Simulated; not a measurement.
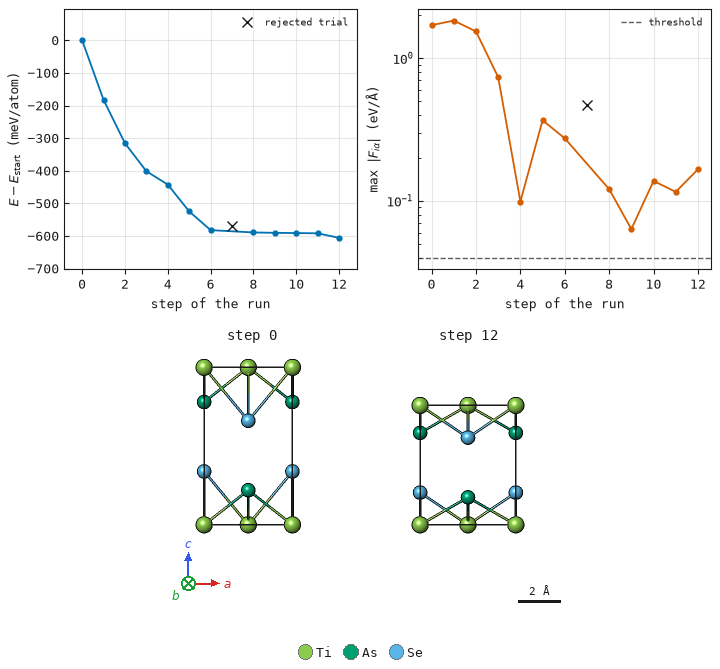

First and last geometry of a relaxation of crystalline TiAsSe (a generated structure, set up in P4/nmm) (coarse preliminary run), with the history of the run. Style: ball-and-stick. Shown: the cell of the calculation, along the b axis.

The calculation used an electronic-structure code, DFT PBE, scalar-relativistic, plane waves, PAW. (plane-wave cutoff 420 eV; k-point mesh 4 × 4 × 2; occupations gaussian; smearing width 0.1 eV; collinear spin; cell and atoms relaxed; force threshold 0.04 eV/Å; at most 70 steps)

Q: Did the run converge, and what did it change?

A: The run was cut off at its time limit before the relaxation converged, so the last structure is only a point on the way. The largest moves relative to the cell, 0.40 Å, are those of Se atoms. Largest moves by element: Se 0.40 Å, As 0.06 Å. Ti stays in place. The drawn cell changes as follows: a = b 4.260 → 4.617 Å (+8.4 %), c 7.595 → 5.760 Å (−24.2 %); the volume changes by −10.9 %. Near-neighbour distances that change, for instance: As–Se 4.245 → 2.880 Å, Se–Ti 3.341 → 2.783 Å, As–Se 3.349 → 2.880 Å, Ti–Ti 3.012 → 3.265 Å. Among the angles between lasting bonds that change: Ti–Se–Ti 79.2° → 112.1°, Ti–As–Ti 103.8° → 120.3°, Ti–As–Ti 67.6° → 75.6°. The space group stays P4/nmm (No. 129). The energy falls by 606 meV per atom in 11 accepted moves (12 points after the start). The largest force component goes from 1.7 to 0.17 eV/Å. Pressure: −5.88 GPa at the start and −0.33 GPa at the end. The line search rejected the trial step at point 7 of the run. The program noted that the starting moments weren't kept.

Limits of the set-up: layers or molecules are held without a dispersion correction, so their spacing is unreliable.

Cost: the PBE cell relaxation behind this (6 atoms in its input) was stopped at its time limit after 11 min of wall time on one thread of Intel Xeon at 2.5 GHz (Skylake/Cascade Lake), with a peak memory of 0.55 GiB. Command: `dft run input.yaml --threads 1 --pin off --max-ram 2560MiB --backend cpu --events-out ev --progress --plain --runs-dir out`. The host was shared with other jobs. The program was a development build.
